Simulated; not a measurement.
**Run report: MoH$_{2}$O$_{4}$, geometry relaxation**

The run: geometry relaxation of MoH$_{2}$O$_{4}$. Method and program: HF/STO-3G, RHF.

The geometry comes from this level: PBE0-D4/def2-TZVP. Figures and captions count atoms from 1; the log counts them from 0 in places.

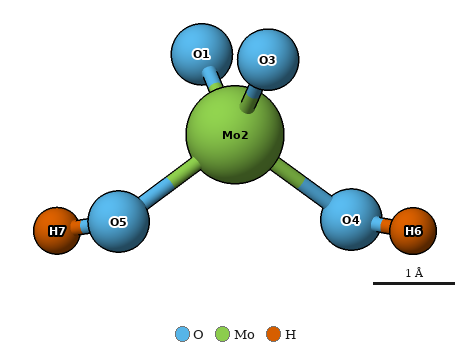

*The input geometry (ball-and-stick view, seen on its broad side; atoms are numbered from 1 in the order of the input). Sticks mark near contacts.*

Results in brief

| quantity | value |
| --- | --- |
| outcome | converged |
| total energy | −4232.647085 hartree |
| basis functions | 49 |
| largest force | 0.001 eV/Å |
| SCF solution under orbital rotations | stable |
| HOMO | −9.17 eV |
| LUMO | 6.18 eV |
| dipole moment | 1.40 D |
| hardware | 1 thread of Arm Neoverse V1, 24 GiB of memory available, shared host |
| wall time | 19 s |
| peak memory | 0.12 GiB |

Input file
```yaml
crystal:
  periodic: [false, false, false]
  atoms:
    - symbol: O
      position_ang: [0.052590, -1.899690, -0.237080]
    - symbol: Mo
      position_ang: [0.095070, -0.287340, 0.216430]
    - symbol: O
      position_ang: [0.633380, -0.173900, 1.799000]
    - symbol: O
      position_ang: [-1.628350, 0.423020, 0.074620]
    - symbol: O
      position_ang: [1.271080, 0.657000, -0.888140]
    - symbol: H
      position_ang: [-2.030050, 0.970480, 0.754330]
    - symbol: H
      position_ang: [1.606280, 0.310450, -1.719170]
basis:
  gaussian:
    orbitals: STO-3G
hamiltonian:
  xc: hf
relax:
  f_tol: 0.002
output: {orbitals: {seedname: orbitals}}
```

Launch command:
```bash
dft run molecule.yaml --threads 1 --pin off --max-ram 3480MiB --events-out events.jsonl --progress --plain --runs-dir runs
```

The program's output
```
The last accepted step is kept in runs//last_step.txt (removed where the run ends without a failure and the disk answers)
Functional definition: HF
  name "HF"
  exchange = exact_x
  correlation = 0
690 factors; integrals over basis functions are off by at most 1.1e-4 eV
mean field evaluation 1: about -115161.3433 eV, gradient 7.0e1 eV
mean field evaluation 2: about -115161.4096 eV, gradient 7.0e1 eV
mean field evaluation 4: about -115175.5834 eV, gradient 7.9e0 eV
mean field evaluation 8: about -115175.8075 eV, gradient 1.2e-1 eV
mean field -115175.80571978 eV, -4232.6327912368 hartree, gradient 2.2e-5 eV, S^2 0.000000; 0 other end points of the search recorded, 0 dependent functions left out
the calculation of the forces begins
reference -115175.80571978 eV, -4232.6327912368 hartree; 38, 38 occupied and 11, 11 virtual orbitals, 690 factors
relax step   1: F+E_penalty+E_count = -115175.80571978 eV  Δ(F+E_penalty+E_count) = +0.000e0 eV  max|allowed force component| = 4.275e0 eV/Å  Δτ_max = 0.0000 Å  (41 SCF iters, accepted)
these checks for a lower state are left out or cut short: starts, cluster_reference, orbital_swaps, neighbouring_geometries, increment
690 factors; integrals over basis functions are off by at most 1.2e-4 eV
mean field evaluation 16: about -115175.8487 eV, gradient 8.9e0 eV
mean field -115176.14863347 eV, -4232.6453930823 hartree, gradient 2.1e-5 eV, S^2 0.000000; 0 other end points of the search recorded, 0 dependent functions left out
the calculation of the forces begins
reference -115176.14863347 eV, -4232.6453930823 hartree; 38, 38 occupied and 11, 11 virtual orbitals, 690 factors
relax step   2: F+E_penalty+E_count = -115176.14863347 eV  Δ(F+E_penalty+E_count) = -3.429e-1 eV  max|allowed force component| = 1.434e0 eV/Å  Δτ_max = 0.0783 Å  (40 SCF iters, accepted)
these checks for a lower state are left out or cut short: starts, cluster_reference, orbital_swaps, neighbouring_geometries, increment
690 factors; integrals over basis functions are off by at most 1.2e-4 eV
mean field -115176.19099548 eV, -4232.6469498577 hartree, gradient 2.1e-5 eV, S^2 0.000000; 0 other end points of the search recorded, 0 dependent functions left out
the calculation of the forces begins
reference -115176.19099548 eV, -4232.6469498577 hartree; 38, 38 occupied and 11, 11 virtual orbitals, 690 factors
relax step   3: F+E_penalty+E_count = -115176.19099548 eV  Δ(F+E_penalty+E_count) = -4.236e-2 eV  max|allowed force component| = 1.623e-1 eV/Å  Δτ_max = 0.0202 Å  (34 SCF iters, accepted)
these checks for a lower state are left out or cut short: starts, cluster_reference, orbital_swaps, neighbouring_geometries, increment
690 factors; integrals over basis functions are off by at most 1.2e-4 eV
mean field evaluation 32: about -115176.0788 eV, gradient 2.6e-3 eV
mean field -115176.19271152 eV, -4232.6470129209 hartree, gradient 2.8e-5 eV, S^2 0.000000; 0 other end points of the search recorded, 0 dependent functions left out
the calculation of the forces begins
reference -115176.19271152 eV, -4232.6470129209 hartree; 38, 38 occupied and 11, 11 virtual orbitals, 690 factors
relax step   4: F+E_penalty+E_count = -115176.19271152 eV  Δ(F+E_penalty+E_count) = -1.716e-3 eV  max|allowed force component| = 8.847e-2 eV/Å  Δτ_max = 0.0069 Å  (34 SCF iters, accepted)
these checks for a lower state are left out or cut short: starts, cluster_reference, orbital_swaps, neighbouring_geometries, increment
690 factors; integrals over basis functions are off by at most 1.2e-4 eV
mean field -115176.19452088 eV, -4232.6470794137 hartree, gradient 2.4e-5 eV, S^2 0.000000; 0 other end points of the search recorded, 0 dependent functions left out
the calculation of the forces begins
reference -115176.19452088 eV, -4232.6470794137 hartree; 38, 38 occupied and 11, 11 virtual orbitals, 690 factors
relax step   5: F+E_penalty+E_count = -115176.19452088 eV  Δ(F+E_penalty+E_count) = -1.809e-3 eV  max|allowed force component| = 2.599e-2 eV/Å  Δτ_max = 0.0229 Å  (34 SCF iters, accepted)
these checks for a lower state are left out or cut short: starts, cluster_reference, orbital_swaps, neighbouring_geometries, increment
690 factors; integrals over basis functions are off by at most 1.2e-4 eV
mean field -115176.19462518 eV, -4232.6470832467 hartree, gradient 1.5e-5 eV, S^2 0.000000; 0 other end points of the search recorded, 0 dependent functions left out
the calculation of the forces begins
reference -115176.19462518 eV, -4232.6470832467 hartree; 38, 38 occupied and 11, 11 virtual orbitals, 690 factors
relax step   6: F+E_penalty+E_count = -115176.19462518 eV  Δ(F+E_penalty+E_count) = -1.043e-4 eV  max|allowed force component| = 1.062e-2 eV/Å  Δτ_max = 0.0069 Å  (35 SCF iters, accepted)
these checks for a lower state are left out or cut short: starts, cluster_reference, orbital_swaps, neighbouring_geometries, increment
690 factors; integrals over basis functions are off by at most 1.2e-4 eV
mean field -115176.19468036 eV, -4232.6470852745 hartree, gradient 1.6e-5 eV, S^2 0.000000; 0 other end points of the search recorded, 0 dependent functions left out
the calculation of the forces begins
reference -115176.19468036 eV, -4232.6470852745 hartree; 38, 38 occupied and 11, 11 virtual orbitals, 690 factors
relax step   7: F+E_penalty+E_count = -115176.19468036 eV  Δ(F+E_penalty+E_count) = -5.518e-5 eV  max|allowed force component| = 7.805e-3 eV/Å  Δτ_max = 0.0095 Å  (35 SCF iters, accepted)
these checks for a lower state are left out or cut short: starts, cluster_reference, orbital_swaps, neighbouring_geometries, increment
690 factors; integrals over basis functions are off by at most 1.2e-4 eV
mean field evaluation 64: about -115176.1947 eV, gradient 2.6e-5 eV
mean field -115176.19468271 eV, -4232.6470853608 hartree, gradient 2.7e-5 eV, S^2 0.000000; 0 other end points of the search recorded, 0 dependent functions left out
the calculation of the forces begins
reference -115176.19468271 eV, -4232.6470853608 hartree; 38, 38 occupied and 11, 11 virtual orbitals, 690 factors
relax step   8: F+E_penalty+E_count = -115176.19468271 eV  Δ(F+E_penalty+E_count) = -2.347e-6 eV  max|allowed force component| = 3.551e-3 eV/Å  Δτ_max = 0.0011 Å  (35 SCF iters, accepted)
these checks for a lower state are left out or cut short: starts, cluster_reference, orbital_swaps, neighbouring_geometries, increment
690 factors; integrals over basis functions are off by at most 1.2e-4 eV
mean field -115176.19468340 eV, -4232.6470853861 hartree, gradient 2.6e-5 eV, S^2 0.000000; 0 other end points of the search recorded, 0 dependent functions left out
the calculation of the forces begins
reference -115176.19468340 eV, -4232.6470853861 hartree; 38, 38 occupied and 11, 11 virtual orbitals, 690 factors
relax step   9: F+E_penalty+E_count = -115176.19468340 eV  Δ(F+E_penalty+E_count) = -6.892e-7 eV  max|allowed force component| = 3.207e-3 eV/Å  Δτ_max = 0.0004 Å  (35 SCF iters, accepted)
these checks for a lower state are left out or cut short: starts, cluster_reference, orbital_swaps, neighbouring_geometries, increment
690 factors; integrals over basis functions are off by at most 1.2e-4 eV
mean field -115176.19468348 eV, -4232.6470853891 hartree, gradient 2.6e-5 eV, S^2 0.000000; 0 other end points of the search recorded, 0 dependent functions left out
the calculation of the forces begins
reference -115176.19468348 eV, -4232.6470853891 hartree; 38, 38 occupied and 11, 11 virtual orbitals, 690 factors
relax step  10: F+E_penalty+E_count = -115176.19468348 eV  Δ(F+E_penalty+E_count) = -8.086e-8 eV  max|allowed force component| = 1.069e-3 eV/Å  Δτ_max = 0.0002 Å  (34 SCF iters, accepted)
690 factors; integrals over basis functions are off by at most 1.2e-4 eV
mean field evaluation 96: about -115176.1947 eV, gradient 2.7e-3 eV
```

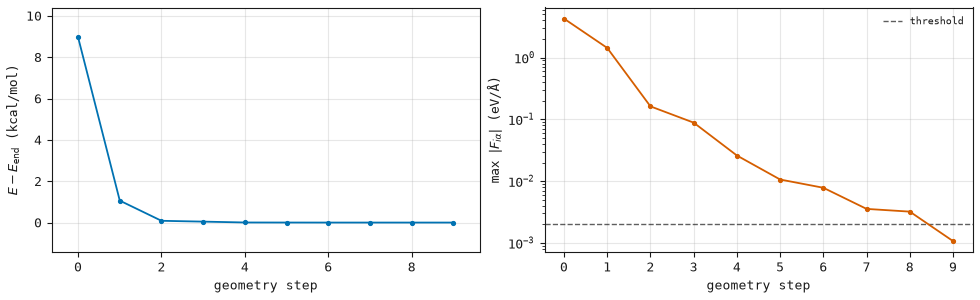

*Progress of the relaxation, step by step (the first geometry is step 0 here and step 1 in the log).*

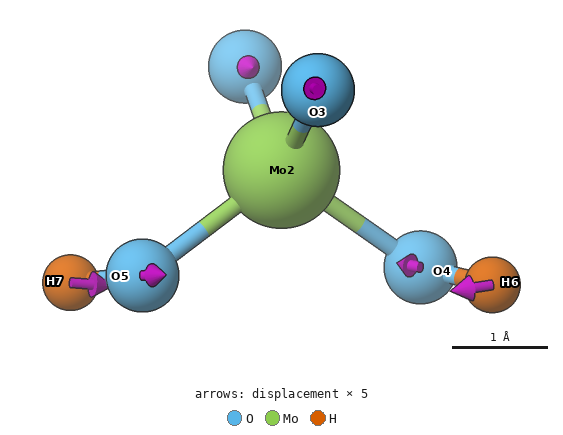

*The starting structure with the displacements as pink arrows, magnified 5 times (ball-and-stick view, seen on its broad side). The two geometries are laid on each other by the best rigid fit.*

The largest moves after the best rigid fit, 0.098 Å, are those of H6 and H7. By element the largest moves are H 0.098 Å, O 0.067 Å, Mo 0.004 Å. Among the contacts that change: Mo2–O3 1.675 → 1.623 Å, Mo2–O4 1.869 → 1.839 Å, O4–H6 0.961 → 0.982 Å. Among the angles that change: Mo2–O4–H6 123.2° → 117.9°, O1–Mo2–O3 109.2° → 106.6°, O1–Mo2–O5 110.0° → 112.4°. The energy falls by 8.97 kcal/mol in 9 geometry steps. The largest force component goes from 4.3 to 0.0011 eV/Å. (Atoms are counted from 1 in the order of the input.)

```
mean field -115176.19468348 eV, -4232.6470853891 hartree, gradient 2.6e-5 eV, S^2 0.000000; 1 other end points of the search recorded, 0 dependent functions left out
the calculation of the forces begins
reference -115176.19468348 eV, -4232.6470853891 hartree; 38, 38 occupied and 11, 11 virtual orbitals, 690 factors
Total energy: -115176.19468348 eV, -4232.6470853891 hartree
Atom 0 at     0.068535    -1.861043    -0.187514 Å, force     0.000136    -0.000805     0.000008 eV/Å
Atom 1 at     0.096021    -0.290242     0.218619 Å, force    -0.000356     0.001069    -0.000806 eV/Å
Atom 2 at     0.619036    -0.217292     1.752976 Å, force     0.000202    -0.000216     0.000762 eV/Å
Atom 3 at    -1.602855     0.386052     0.024056 Å, force     0.000247    -0.000089    -0.000114 eV/Å
Atom 4 at     1.248433     0.685276    -0.831009 Å, force    -0.000212    -0.000012     0.000190 eV/Å
Atom 5 at    -1.939618     0.989594     0.721751 Å, force    -0.000047     0.000120     0.000121 eV/Å
Atom 6 at     1.510448     0.307675    -1.698889 Å, force     0.000029    -0.000067    -0.000161 eV/Å
Dipole moment:    -0.074381     0.224833    -0.169351 e Å
```

Trajectory as extended XYZ (Å, eV, eV/Å), 10 frames, from step=1 to step=10
```
7
Properties=species:S:1:pos:R:3:forces:R:3 step=1 energy=-115175.80572
O     0.0526   -1.8997   -0.2371    0.0601   4.2271   1.5299
Mo    0.0951   -0.2873    0.2164    0.6883  -2.0810   1.5681
O     0.6334   -0.1739    1.7990   -1.2655  -0.5835  -4.2749
O    -1.6283    0.4230    0.0746    2.0748  -1.5908  -1.3062
O     1.2711    0.6570   -0.8881   -1.5644   0.0484   2.4686
H    -2.0301    0.9705    0.7543   -0.2851   0.7432   1.1342
H     1.6063    0.3105   -1.7192    0.2918  -0.7633  -1.1196
7
Properties=species:S:1:pos:R:3:forces:R:3 step=2 energy=-115176.14863
O     0.0449   -1.8378   -0.1897    0.0006  -1.4339  -0.3216
Mo    0.0924   -0.2791    0.2103   -0.1501   0.4536  -0.3417
O     0.6298   -0.2015    1.7258    0.4696   0.0123   1.3924
O    -1.5796    0.3981    0.0271   -0.9709   0.4230  -0.0242
O     1.2244    0.6756   -0.8359    0.6701   0.4865  -0.6608
H    -1.9601    0.9534    0.7411   -0.0176   0.0024  -0.0543
H     1.5483    0.2915   -1.6787   -0.0018   0.0561   0.0103
7
Properties=species:S:1:pos:R:3:forces:R:3 step=3 energy=-115176.19099
O     0.0487   -1.8574   -0.1877    0.0137   0.0592   0.0366
Mo    0.0941   -0.2845    0.2143    0.0483  -0.1462   0.1101
O     0.6348   -0.2086    1.7439   -0.0244  -0.0269  -0.0610
O    -1.5944    0.4019    0.0315   -0.1623   0.0234  -0.0639
O     1.2371    0.6783   -0.8451    0.1129   0.1261  -0.0487
H    -1.9744    0.9672    0.7374    0.0471   0.0065   0.0277
H     1.5542    0.3031   -1.6942   -0.0353  -0.0423  -0.0008
7
Properties=species:S:1:pos:R:3:forces:R:3 step=4 energy=-115176.19271
O     0.0527   -1.8577   -0.1865    0.0069   0.0491   0.0151
Mo    0.0942   -0.2849    0.2146    0.0292  -0.0885   0.0666
O     0.6317   -0.2113    1.7449   -0.0208  -0.0068  -0.0469
O    -1.5978    0.3998    0.0294   -0.0847  -0.0041  -0.0500
O     1.2402    0.6811   -0.8436    0.0604   0.0777  -0.0053
H    -1.9684    0.9705    0.7362    0.0364   0.0093   0.0268
H     1.5473    0.3024   -1.6950   -0.0274  -0.0367  -0.0062
7
Properties=species:S:1:pos:R:3:forces:R:3 step=5 energy=-115176.19452
O     0.0643   -1.8577   -0.1882    0.0019   0.0099  -0.0037
Mo    0.0947   -0.2863    0.2156   -0.0023   0.0071  -0.0053
O     0.6212   -0.2143    1.7489   -0.0066   0.0044  -0.0071
O    -1.6043    0.3922    0.0234    0.0115   0.0019   0.0243
O     1.2471    0.6876   -0.8367   -0.0036  -0.0260  -0.0061
H    -1.9476    0.9792    0.7324    0.0101  -0.0099  -0.0207
H     1.5246    0.2992   -1.6954   -0.0110   0.0126   0.0186
7
Properties=species:S:1:pos:R:3:forces:R:3 step=6 energy=-115176.19463
O     0.0667   -1.8589   -0.1882   -0.0017  -0.0014  -0.0030
Mo    0.0952   -0.2879    0.2168   -0.0034   0.0102  -0.0077
O     0.6196   -0.2155    1.7507    0.0011   0.0031   0.0017
O    -1.6034    0.3901    0.0235    0.0092  -0.0099   0.0033
O     1.2472    0.6868   -0.8347   -0.0031  -0.0085   0.0106
H    -1.9438    0.9832    0.7283   -0.0008   0.0040  -0.0016
H     1.5185    0.3022   -1.6966   -0.0014   0.0025  -0.0033
7
Properties=species:S:1:pos:R:3:forces:R:3 step=7 energy=-115176.19468
O     0.0681   -1.8608   -0.1876    0.0019  -0.0045  -0.0008
Mo    0.0959   -0.2900    0.2184    0.0007  -0.0020   0.0015
O     0.6193   -0.2170    1.7526   -0.0001  -0.0009   0.0048
O    -1.6030    0.3859    0.0242   -0.0045   0.0064   0.0023
O     1.2487    0.6852   -0.8309    0.0021   0.0009  -0.0078
H    -1.9399    0.9892    0.7221    0.0005  -0.0018  -0.0027
H     1.5109    0.3074   -1.6987   -0.0006   0.0019   0.0027
7
Properties=species:S:1:pos:R:3:forces:R:3 step=8 energy=-115176.19468
O     0.0688   -1.8613   -0.1874   -0.0007  -0.0015  -0.0001
Mo    0.0961   -0.2905    0.2188   -0.0012   0.0036  -0.0027
O     0.6189   -0.2175    1.7532    0.0011   0.0000   0.0012
O    -1.6026    0.3861    0.0240   -0.0011  -0.0001   0.0015
O     1.2482    0.6853   -0.8309    0.0014  -0.0010  -0.0007
H    -1.9394    0.9900    0.7214    0.0011  -0.0015  -0.0013
H     1.5100    0.3080   -1.6990   -0.0007   0.0004   0.0020
7
Properties=species:S:1:pos:R:3:forces:R:3 step=9 energy=-115176.19468
O     0.0686   -1.8611   -0.1875   -0.0002   0.0024   0.0001
Mo    0.0960   -0.2903    0.2186    0.0011  -0.0032   0.0024
O     0.6190   -0.2174    1.7530   -0.0007   0.0004  -0.0023
O    -1.6028    0.3860    0.0240   -0.0002   0.0001  -0.0001
O     1.2484    0.6853   -0.8310    0.0001   0.0002  -0.0001
H    -1.9395    0.9897    0.7217   -0.0002   0.0001   0.0001
H     1.5103    0.3077   -1.6989    0.0001   0.0000  -0.0001
7
Properties=species:S:1:pos:R:3:forces:R:3 step=10 energy=-115176.19468
O     0.0685   -1.8610   -0.1875    0.0001  -0.0008   0.0000
Mo    0.0960   -0.2902    0.2186   -0.0004   0.0011  -0.0008
O     0.6190   -0.2173    1.7530    0.0002  -0.0002   0.0008
O    -1.6029    0.3861    0.0241    0.0002  -0.0001  -0.0001
O     1.2484    0.6853   -0.8310   -0.0002   0.0000   0.0002
H    -1.9396    0.9896    0.7218    0.0000   0.0001   0.0001
H     1.5104    0.3077   -1.6989    0.0000  -0.0001  -0.0002
```

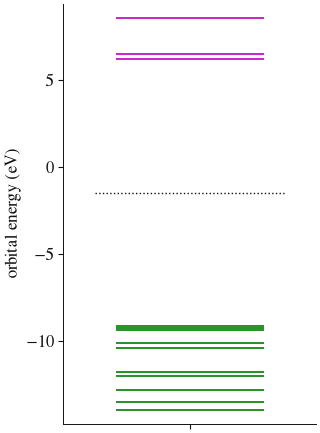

*Orbital energies near the frontier; the dotted line parts filled from empty levels, and levels within 0.02 eV of each other stand side by side.*

Highest filled −9.17 eV, lowest empty 6.18 eV, 15.35 eV apart.

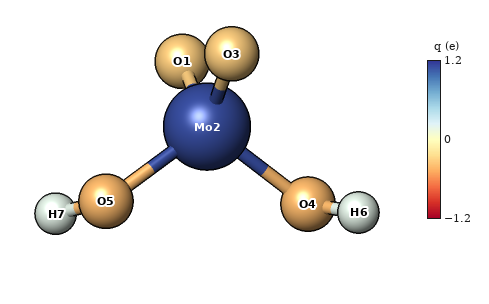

*Mulliken charges, as the colour of each atom (ball-and-stick view, seen on its broad side; atoms are numbered from 1 in the order of the input).*

By element: O −0.41 to −0.32, Mo +1.10 and H +0.19 e.
